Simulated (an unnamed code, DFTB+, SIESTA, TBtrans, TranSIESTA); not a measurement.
# Transport through ethenedithiolate between two Ag chains (relaxed at zero bias, lead layers held), part 2 of 5

A study of how the conductance of ethenedithiolate between two Ag chains (relaxed at zero bias, lead layers held) changes with the level of theory. The current runs along the third cell vector; the first and last atoms are layers of the leads.

SIESTA 5.4.2, the unnamed code, TranSIESTA 5.4.2, TBtrans 5.4.2 and DFTB+ 25.1; PBE, numerical atomic orbitals (DZP), PseudoDojo norm-conserving files converted to PSML; other levels are named step by step (the session's first sound run).

So far. Step 2 (Relaxation with the leads held): The path lists 7 of the run's 8 geometries; the energy of the last one is missing from the table. From the first geometry to the last the energy changes by -0.272 eV.

### Step 3. The same cell by plane waves

This step: PBE, plane waves with PAW; transmission by layers (unnamed code).

Plane waves have no basis tied to the atoms, so this run checks the orbital bases from outside. It uses PAW potentials and a periodic cell whose end atoms stand for the leads. Level: PBE, plane waves with PAW; transmission by layers.

The input, input.yaml:

```yaml
crystal:
  lattice:
    - [9.377460791, 0.0, 0.0]
    - [0.0, 9.0, 0.0]
    - [0.0, 0.0, 31.9238519973]
  atoms:
    - { symbol: Ag, position: [0.4999999579, 0.5000000001, 0.0416616391] }
    - { symbol: Ag, position: [0.4999999579, 0.5000000001, 0.1249849173] }
    - { symbol: Ag, position: [0.4999999579, 0.5000000001, 0.2083081954] }
    - { symbol: Ag, position: [0.4992041212, 0.4999999999, 0.2919986326] }
    - { symbol: Ag, position: [0.4990141772, 0.5000000464, 0.3762712285] }
    - { symbol: S, position: [0.3685586547, 0.5000004336, 0.4413874505] }
    - { symbol: H, position: [0.6580425895, 0.5000003935, 0.4843085824] }
    - { symbol: C, position: [0.429942324, 0.500000403, 0.4920957769] }
    - { symbol: C, position: [0.5700577232, 0.5000004081, 0.5079042824] }
    - { symbol: H, position: [0.3419576404, 0.5000004277, 0.5156914188] }
    - { symbol: S, position: [0.6314414102, 0.5000005118, 0.5586125432] }
    - { symbol: Ag, position: [0.5009857927, 0.5000000303, 0.6237287769] }
    - { symbol: Ag, position: [0.5007958062, 0.4999999972, 0.7080013666] }
    - { symbol: Ag, position: [0.4999999579, 0.5000000001, 0.7916918048] }
    - { symbol: Ag, position: [0.4999999579, 0.5000000001, 0.875015083] }
    - { symbol: Ag, position: [0.4999999579, 0.5000000001, 0.9583383612] }
kpoints:
  mp_grid: { grid: [1, 1, 3] }
hamiltonian:
  xc: pbe
scf:
  occupations: { method: fermi_dirac, width: 0.05 }
output:
  transmission:
    leads: [[0, 1]]
    e_range: [-2.0, 2.0]
    de: 0.05
    kmesh: [1, 1]
    reduced_basis: true
  write_potential: true
  write_density: true
  volumetric_format: npy
```

Run with:

```
$ dft run input.yaml --threads 2 --pin off --max-ram 4096MiB --backend cpu --events-out ev --progress --plain --runs-dir out
```

Numbers of over 12 decimals in the logs are rounded to 6 here.

Output:

```text
Warning: the atoms were moved onto the symmetric positions of the space group found under crystal.symmetry.tolerance 1.0e-5 (fractional; no operation is sought that the atoms, as they stand in a round, miss by more than twice it, and no atom is moved by as much as it), and the run uses the moved positions. Before a round's move an operation carried an atom to 6.23e-6 Å from where it should land, the largest such dist [...]
Engine: dft, x86_64-unknown-linux-gnu
Pseudopotentials: kind: paw
Pseudopotential: Ag, paw, valence charge 19, recommended cutoff 420 eV (normal), Ag.paw
Pseudopotential: S, paw, valence charge 6, recommended cutoff 420 eV (normal), S.paw
Pseudopotential: H, paw, valence charge 1, recommended cutoff 420 eV (normal), H.paw
Pseudopotential: C, paw, valence charge 4, recommended cutoff 420 eV (normal), C.paw
Functional definition: PBE
  parameter kappa = 0.804
  parameter beta = 0.066725
  exchange = pbe_x(kappa = kappa, mu = beta*pi^2/3)
  correlation = pbe_c(beta = beta)
Crystal: 16 atoms, lattice volume = 2694.282 Å³
Basis set: ecut = 420 eV, 52659 PW (Γ)
Bands: 128, of which v1, the nominal top of the filled ones, is band 106 counted from 1 (105 counted from 0)
Symmetry: 4 space group operations
Space group: P2/m (ITA 10), of the structure as read, at distance tolerance 1.4e-4 Å
k-points: 2 of 3
Non-local potential: Ag, projectors of the file, l = 0: 3, l = 1: 2, l = 2: 2, l = 3: 1
Non-local potential: S, projectors of the file, l = 0: 2, l = 1: 2, l = 2: 2
Non-local potential: H, projectors of the file, l = 0: 2, l = 1: 1
Non-local potential: C, projectors of the file, l = 0: 2, l = 1: 2, l = 2: 1
PAW form: soft (Blöchl's): semilocal exchange-correlation on the pseudo side does not see the compensation charge
PAW one-centre angular grid: Ag, 590 points (default); XC on 64 Gauss nodes
PAW one-centre angular grid: S, 110 points (default); XC on 64 Gauss nodes
PAW one-centre angular grid: H, 110 points (default); XC on 64 Gauss nodes
PAW one-centre angular grid: C, 110 points (default); XC on 64 Gauss nodes
Initial density: superposition of atomic densities (neutral atoms: chi_scale 0, normalization atom), corrected by the library's trained network
Initial wavefunctions: pseudopotential atomic-orbital guess
Functional: x = pbe(κ = 0.804, μ = 0.219515), c = pbe(β = 0.066725)
SCF iter   1: F=—  HF=-78228.760883 eV  |F-HF|=—  |Δ(HF+E_count)|=         —  Δρ=3.27e-3  dr2=1.93e0  ethr=1.77e-3  ⟨swp⟩=8.0  Hψ=1127  notcnv=0  defer=11
preconditioner: auto → LDOS  [insulator: Δε(μ)=0.152 eV  Ē_g=6.882 eV  σ=0.050 eV  W_gap=0.64  n_scr=262 (ndim 8)  ℏωp=8.2 eV  f_vac=0.783  D(μ)=11.66/eV (n_scr^D=28)  ε∞_Penn≈2.4  β→1.0]
SCF iter   2: F=—  HF=-78228.705576 eV  |F-HF|=—  |Δ(HF+E_count)|=   5.53e-2  Δρ=2.27e-3  dr2=5.09e-1  ethr=9.13e-4  ⟨swp⟩=2.5  Hψ=315  notcnv=0  defer=22
SCF iter   3: F=—  HF=-78228.693453 eV  |F-HF|=—  |Δ(HF+E_count)|=   1.21e-2  Δρ=9.27e-4  dr2=4.78e-2  ethr=2.40e-4  ⟨swp⟩=2.0  Hψ=332  notcnv=0  defer=22
SCF iter   4: F=—  HF=-78228.687847 eV  |F-HF|=—  |Δ(HF+E_count)|=   5.61e-3  Δρ=3.48e-4  dr2=1.72e-2  ethr=2.25e-5  ⟨swp⟩=2.0  Hψ=354  notcnv=0  defer=22
SCF iter   5: F=—  HF=-78228.688193 eV  |F-HF|=—  |Δ(HF+E_count)|=   3.46e-4  Δρ=4.33e-4  dr2=8.91e-3  ethr=8.11e-6  ⟨swp⟩=2.5  Hψ=352  notcnv=0  defer=22
SCF iter   6: F=—  HF=-78228.686097 eV  |F-HF|=—  |Δ(HF+E_count)|=   2.10e-3  Δρ=1.61e-4  dr2=1.63e-3  ethr=4.20e-6  ⟨swp⟩=2.0  Hψ=358  notcnv=0  defer=22
SCF iter   7: F=—  HF=-78228.686542 eV  |F-HF|=—  |Δ(HF+E_count)|=   4.46e-4  Δρ=1.34e-4  dr2=1.03e-3  ethr=7.70e-7  ⟨swp⟩=1.0  Hψ=234  notcnv=0  defer=22
SCF iter   8: F=—  HF=-78228.686571 eV  |F-HF|=—  |Δ(HF+E_count)|=   2.90e-5  Δρ=1.10e-4  dr2=6.76e-4  ethr=4.87e-7  ⟨swp⟩=1.0  Hψ=234  notcnv=0  defer=22
SCF iter   9: F=—  HF=-78228.686533 eV  |F-HF|=—  |Δ(HF+E_count)|=   3.81e-5  Δρ=7.20e-5  dr2=3.54e-4  ethr=3.19e-7  ⟨swp⟩=2.0  Hψ=360  notcnv=0  defer=22
SCF iter  10: F=—  HF=-78228.686561 eV  |F-HF|=—  |Δ(HF+E_count)|=   2.75e-5  Δρ=4.63e-5  dr2=9.96e-5  ethr=1.67e-7  ⟨swp⟩=2.0  Hψ=359  notcnv=0  defer=22
SCF iter  11: F=—  HF=-78228.687253 eV  |F-HF|=—  |Δ(HF+E_count)|=   6.92e-4  Δρ=2.52e-5  dr2=3.57e-5  ethr=4.70e-8  ⟨swp⟩=2.0  Hψ=384  notcnv=0  defer=22
SCF iter  12: F=—  HF=-78228.687269 eV  |F-HF|=—  |Δ(HF+E_count)|=   1.55e-5  Δρ=1.10e-5  dr2=6.10e-6  ethr=1.68e-8  ⟨swp⟩=2.0  Hψ=362  notcnv=0  defer=22
SCF iter  13: F=—  HF=-78228.687274 eV  |F-HF|=—  |Δ(HF+E_count)|=   5.20e-6  Δρ=6.00e-6  dr2=1.78e-6  ethr=2.88e-9  ⟨swp⟩=2.0  Hψ=354  notcnv=0  defer=22
SCF iter  14: F=—  HF=-78228.687275 eV  |F-HF|=—  |Δ(HF+E_count)|=   1.27e-6  Δρ=4.43e-6  dr2=8.84e-7  ethr=8.38e-10  ⟨swp⟩=2.0  Hψ=388  notcnv=0  defer=22
SCF iter  15: F=—  HF=-78228.687276 eV  |F-HF|=—  |Δ(HF+E_count)|=   2.31e-7  Δρ=2.05e-6  dr2=1.77e-7  ethr=4.17e-10  ⟨swp⟩=2.0  Hψ=386  notcnv=0  defer=22
SCF iter  16: F=-78228.687276 eV  HF=-78228.687276 eV  |F-HF|=6.68e-8  |Δ(HF+E_count)|=   9.11e-8  Δρ=8.87e-7  dr2=3.39e-8  ethr=4.72e-11  ⟨swp⟩=16.5  Hψ=1133  notcnv=0
smearing: bands 105 to 106 share 2.001 electrons (they would hold 2.000 with every lower band full and every higher one empty; bands counted from 0; each is filled to between 0.4941 and 0.5116 of a full level; at each k-point the levels lie within 3.5e-3 eV, against a smearing width of 0.0500 eV). The entropy term TS of this state is 0.1390 eV
SCF 1 converged in 16 iterations: F = -78228.687276 eV  dr2 = 3.39e-8
  greatest PAW one-centre occupation: 1.000 electrons in one spin orbital (limit 2), on the Ag atom at site 12 (counted from 0), in its partial waves of l = 0
transmission: 5 of 41 steps passed
transmission: 9 of 41 steps passed
[...]
transmission: 41 of 41 steps passed
WARN: The output density's exchange-correlation potential varies sharply where the density is thin. Do not read a vacuum level from v_tot or v_xc, or from such a field of the output density. On a cell that repeats whose density bears no net charge and no dipole along the vacuum's axis use v_es (v_loc + v_h of the components); under efield.dipole_correction with no amplitude use v_es + v_field, which holds any externa [...]
SCF converged after 16 iterations
Free energy (F): -78228.687276 eV
Harris-Foulkes:  -78228.687276 eV  (|F-HF|=6.68e-8)
Internal energy: -78228.548235 eV  (E = F + TS)
E sigma→0 (E₀):  -78228.617755 eV
Entropy (-TS):   -0.139041 eV (-8.690 meV/atom)
Fermi energy:    -3.413328 eV
--- Per-component energies (eV) ---
  E_band       = -6217.120427
  E_kinetic    = 5696.688723
  E_local      = -72351.025055  (includes V_loc(G=0)·N_el)
  E_nonlocal   = 932.251140
  E_hartree    = 33157.890503
  E_xc         = -2131.817556
  E_vxc        = -2629.403867  (∫ρ·V_xc dr)
  E_paw        = -40443.712520  (= ΣΔE_a)
  E_vpaw       = -4181.416956  (= ΣTr[D̂ρ^β])
  E_aug_tail   = 0.000559  (compensation charges beyond the density's cutoff)
  E_ewald      = -3088.824028
  E_smearing   = -0.139041  (= −TS)
  E_closure    = 0.000000  (closes the sum)
  Σ components = -78228.687276   (vs F -78228.687276, Δ=0.00e0)
--- Band table (eV) ---
  k-point 0: bands = [... 102 lower, -4.3214, -4.1050, -3.7967, -3.4125, -3.4121, -2.8852, -2.1462, -1.3160, ... 18 higher]
  k-point 1: bands = [... 102 lower, -4.3210, -4.1050, -3.7960, -3.4156, -3.4121, -2.8780, -2.1601, -1.2914, ... 18 higher]
--- Transmission ---
  basis      : 737 plane waves across, 41 finite elements along
  points     : 1, standing for a mesh of 1 x 1
  energies   : 81 from -2.000000 to 2.000000 eV about the Fermi level, 0.050000 eV apart; the leads are filled to 0.000000 eV, and channels, transmission and decay are at 0.000000 eV
  crystal 0  : Ag1, at the sites [0, 1], period 2.6600 Å, over 15.96 Å; its Hamiltonian steps by up to 44.0 meV: too much for a lead, lay more layers or, if its atoms are ordered, name the step of that order
    offset         : up to 0.0000 Å between an atom of the period and one for which it stands
    channels       : 1.000000e0 a spin
    conductance    : none, the energies end too early or step too widely for 300 K: set another output.transmission.e_range or a lower de, or, where they end at an eighth of basis.ecutwfc, a higher one
  junction   : crystal 0 to crystal 0, 0.70 to 29.96 Å
    transmission   : 2.205940e-4 a spin
    conductance    : none, the energies end too early or step too widely for 300 K: set another output.transmission.e_range or a lower de, or, where they end at an eighth of basis.ecutwfc, a higher one
```

Wall time 22 min (2 threads of AMD EPYC 7R43, shared host); peak memory 3.5 GiB; 42 min of CPU time.

This step gave:

```
free energy                     : -78228.6873 eV
transmission at the Fermi level : 2.21e-4
```

One spin. The transmission by energy, zero at the Fermi level:

```tsv
energy (eV)	transmission
-2.000	0.373
-1.800	1.2e-6
-1.600	0
-1.400	0
-1.200	0
-1.000	9.3e-5
-0.800	2.4e-6
-0.600	4.9e-8
-0.400	1.3e-5
-0.200	8.9e-5
0.000	2.2e-4
0.200	3.5e-4
0.400	4.8e-4
0.600	6.1e-4
0.800	7.7e-4
1.000	9.7e-4
1.200	0.00123
1.400	0.00155
1.600	0.00193
1.800	0.00239
2.000	0.00291
```

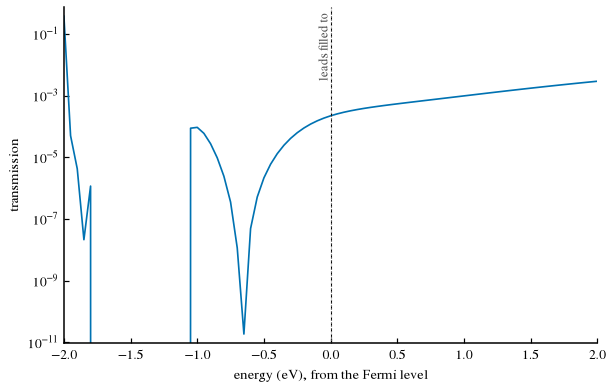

Transmission against energy.

One spin. Table of open channels of the lead by energy, zero at the Fermi level:

```tsv
energy (eV)	open channels of the lead
-2.000	3
-1.500	0
-1.000	1
-0.500	1
0.000	1
0.500	1
1.000	1
1.500	1
2.000	1
```

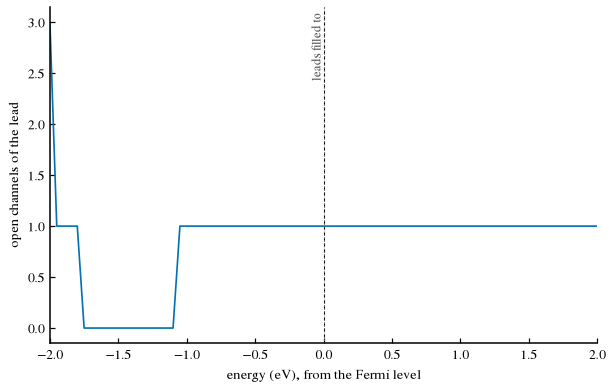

Open channels of the lead against energy.

The transmission at the Fermi level is 2.2e-4.

### Step 4. Bulk run of the lead

This step: PBE, numerical atomic orbitals (DZP), PseudoDojo norm-conserving files converted to PSML; periodic bulk run (SIESTA 5.4.2).

System of this step: principal layer of the lead. The cell holds 3 atoms: 3 Ag. Cell: a = 9.377 Å, b = 9.000 Å, c = 7.980 Å, α = 90.0°, β = 90.0°, γ = 90.0°. Vacuum lies along a and b. The structure's axis is c.

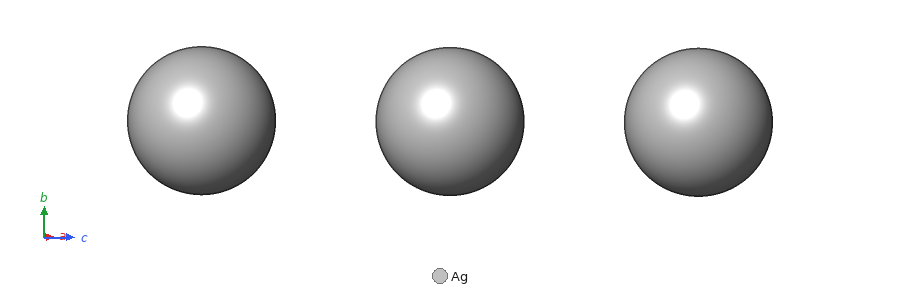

The cell of this step (silver light grey).

The half-infinite leads enter through self-energies, which come from the Hamiltonian of one bulk principal layer. This run also gives the lead's Fermi level, to which the junction is matched.

The input, ELEC.fdf:

```
SystemLabel ELEC
NumberOfAtoms 3
NumberOfSpecies 4
%block ChemicalSpeciesLabel
  1 47 Ag
  2 16 S
  3 1 H
  4 6 C
%endblock ChemicalSpeciesLabel
LatticeConstant 1.0 Ang
%block LatticeVectors
  9.377461 0.000000 0.000000
  0.000000 9.000000 0.000000
  0.000000 0.000000 7.980000
%endblock LatticeVectors
AtomicCoordinatesFormat Ang
%block AtomicCoordinatesAndAtomicSpecies
  4.688730 4.500000 1.330000 1
  4.688730 4.500000 3.990000 1
  4.688730 4.500000 6.650000 1
%endblock AtomicCoordinatesAndAtomicSpecies
XC.Functional GGA
XC.Authors PBE
PAO.BasisSize DZP
PAO.EnergyShift 0.01 Ry
PAO.SplitNorm 0.15
Mesh.Cutoff 300 Ry
ElectronicTemperature 300 K
Spin non-polarized
MaxSCFIterations 200
SCF.MustConverge true
SCF.DM.Tolerance 0.0001
SCF.H.Tolerance 0.001 eV
SCF.Mixer.Method Pulay
SCF.Mixer.Weight 0.1
SCF.Mixer.History 10
WriteMullikenPop 1
%block kgrid.MonkhorstPack
  1 0 0 0.0
  0 1 0 0.0
  0 0 38 0.0
%endblock kgrid.MonkhorstPack
Diag.ParallelOverK true
TS.HS.Save true
TS.DE.Save true
```

Run with:

```
$ OMP_NUM_THREADS=1 mpirun -n 2 siesta ELEC.fdf > dzp.lead.out
```

Output:

```text
[set-up: chosen lines alone; mixer, timer, moment and ruler lines and repeats of a warning are left out throughout]
                           *  WELCOME TO SIESTA  *
reinit: Reading from file ELEC.fdf
reinit: System Label: ELEC
Semicore shell(s) with  8 electrons included in the valence for Ag
%block PAO.Basis                 # Define Basis set
# WARNING: This information might be incomplete!
Ag                    5                    # Species label, number of l-shells
 n=4   0   1                         # n, l, Nzeta
   2.481
   1.000
 n=5   0   2                         # n, l, Nzeta
   6.899      5.057
   1.000      1.000
 n=4   1   1                         # n, l, Nzeta
   2.799
   1.000
 n=5   1   1                         # n, l, Nzeta
   6.899
   1.000
 n=4   2   2                         # n, l, Nzeta
   4.369      2.859
   1.000      1.000
S                     2                    # Species label, number of l-shells
 n=3   0   2                         # n, l, Nzeta
   4.449      3.085
   1.000      1.000
 n=3   1   2 P   1                   # n, l, Nzeta, Polarization, NzetaPol
   5.501      3.851
   1.000      1.000
H                     1                    # Species label, number of l-shells
 n=1   0   2 P   1                   # n, l, Nzeta, Polarization, NzetaPol
   5.233      3.529
   1.000      1.000
C                     2                    # Species label, number of l-shells
 n=2   0   2                         # n, l, Nzeta
   4.484      3.048
   1.000      1.000
 n=2   1   2 P   1                   # n, l, Nzeta, Polarization, NzetaPol
   5.436      3.692
   1.000      1.000
%endblock PAO.Basis
siesta: System type = chain
initatomlists: Number of atoms, orbitals, and projectors:      3    57    54
redata: Spin configuration                          = none
redata: Mesh Cutoff                                 =   300.0000 Ry
redata: Max. number of SCF Iter                     =      200
Total number of electrons:    57.000000
siesta: k-grid: Number of k-points = 20
Attempting to read DM from file... Failed...
InitMesh: MESH = 100 x 96 x 90 = 864000
InitMesh: Mesh cutoff (required, used) =   300.000   314.291 Ry
[...]
iscf     Eharris(eV)        E_KS(eV)     FreeEng(eV)     dDmax    Ef(eV) dHmax(eV)
   scf:    1   -12604.166369   -12630.587308   -12630.607921  1.592532 -2.130431 16.136972
   scf:    2   -12648.560385   -12640.744768   -12640.755527  0.779220 -3.219688  8.822921
   scf:    3   -12646.080078   -12643.832659   -12643.835266  0.339278 -3.738052  3.524617
   scf:    4   -12644.608791   -12644.356143   -12644.358654  0.166511 -4.064673  0.254088
   scf:    5   -12644.359217   -12644.357810   -12644.360325  0.007079 -4.103539  0.124385
   scf:    6   -12644.358649   -12644.358309   -12644.360829  0.005678 -4.136317  0.020531
   scf:    7   -12644.358336   -12644.358327   -12644.360846  0.001092 -4.140089  0.000845
mix: Pulay -- inversion failed, > SVD [rank/size] 4 / 6
   scf:    8   -12644.358327   -12644.358327   -12644.360846  0.000019 -4.140122  0.000464
SCF Convergence by DM+H criterion
max |DM_out - DM_in|         :     0.0000192083
max |H_out - H_in|      (eV) :     0.0004642719
SCF cycle converged after 8 iterations
[...]
siesta: E_KS(eV) =           -12644.3583
[...]
Max    0.000001    constrained
[...]
siesta: Final energy (eV):
siesta:  Band Struct. =   -1811.134487
siesta:       Kinetic =    4360.586683
siesta:       Hartree =    9515.788292
siesta:         Edftu =       0.000000
siesta:       Eso     =       0.000000
siesta:    Ext. field =       0.000000
siesta:         Exch. =   -1791.401982
siesta:         Corr. =    -100.484608
siesta:     Bulk bias =       0.000000
siesta:   Exch.-corr. =   -1891.886591
siesta:  Ion-electron =  -23619.889394
siesta:       Ion-ion =   -1008.957317
siesta:       Ekinion =       0.000000
siesta: D3 dispersion =       0.000000
siesta:         Total =  -12644.358327
siesta:         Fermi =      -4.140122
[...]
WARNING: BASIS_ENTHALPY and BASIS_HARRIS_ENTHALPY files are deprecated. They will be removed in future releases.
[...]
Mulliken Atomic Populations:
Atom #   charge [q] valence [e]  Species
     1     0.000000   19.000000  Ag
     2     0.000000   19.000000  Ag
     3    -0.000000   19.000000  Ag
--------------------
 Total     0.000000
[...]
Job completed
Job completed
```

This step gave:

```yaml
free_energy: -12644.3608 eV
fermi_energy: -4.140 eV
orbitals: 57
largest_coupling_past_the_next_principal_layer: 0 eV
```

SIESTA lists orbital radii in bohr. The longest on the lead's atoms, 6.90 bohr, is 3.65 Å, so two such orbitals overlap up to 7.30 Å; the nearest atoms of layers two apart are 10.64 Å apart. The projectors of the pseudopotentials let the Hamiltonian reach a little farther than the overlap.

The open system couples each principal layer to its neighbours alone. The stored Hamiltonian has no element past the next layer.

(Continued in part 3 of 5.)

[Logs are printed without paths, hosts, clocks, repeated set-up lines and the standing remarks that a program may print on its own settings, such as how far it seeks lower states.]

[Hosts, paths, dates, database ids (printed as entryN), source tags and the programs' standing remarks are cut or masked in the printed files.]

[The hand estimate by Mott's formula is printed only where it lies within 25 % of the full integral.]
